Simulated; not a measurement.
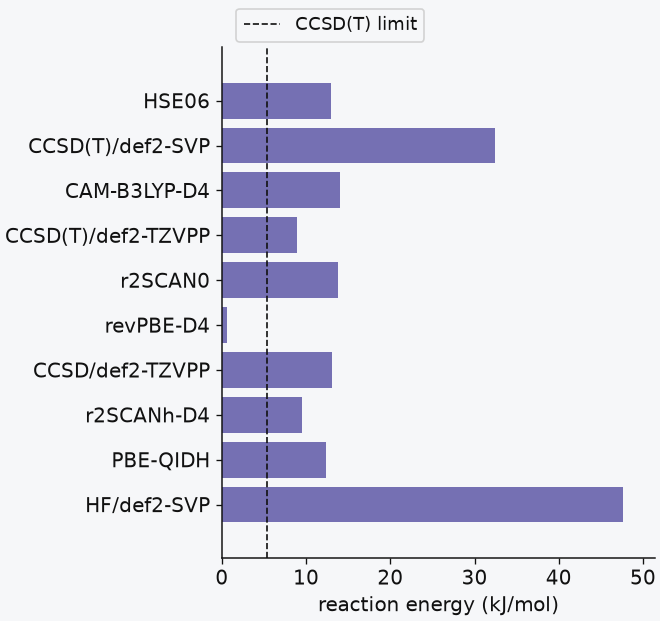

Electronic reaction energy of CH₅NO₂ (NC(O)O) + CH₄Se (C[SeH]) → C₂H₆O₂Se (C[Se]C(O)O) + NH₃ (N) (SMILES in brackets) at several levels (functionals in def2-TZVPP unless a basis is named), isolated molecules at PBE0-D4 triple-zeta geometries, minima by their frequencies, no zero-point or thermal terms. The line is frozen-core CCSD(T) at the basis limit (MP2 extrapolated from triple and quadruple zeta, plus CCSD(T) less MP2 in a smaller set). PBE-QIDH holds a correlation term that converges slowly with the basis, so part of the distance to the limit is basis error. No dispersion term is added to HSE06, r2SCAN0 and PBE-QIDH. The distance of CCSD(T)/def2-SVP, CCSD(T)/def2-TZVPP, CCSD/def2-TZVPP and HF/def2-SVP to the limit includes basis error.

Question: What do zero-point energy and temperature add?

Answer: Zero-point change −0.5 kJ/mol; at 298.15 K and 1 bar the CCSD(T) limit plus thermal terms gives an enthalpy of reaction of 8.5 and a free energy of 11.0 kJ/mol (harmonic PBE0-D4 modes, ideal gas).

Question: Which level comes closest to the line (CCSD(T) limit), and which misses most?

Answer: Closest CCSD(T)/def2-TZVPP (8.9 kJ/mol), against 5.3 kJ/mol; farthest HF/def2-SVP (47.7 kJ/mol).

Note: no scalar relativity up to krypton; outer-core shells are correlated without core-valence functions, which makes the correlated values less sure; one conformer of each flexible molecule.
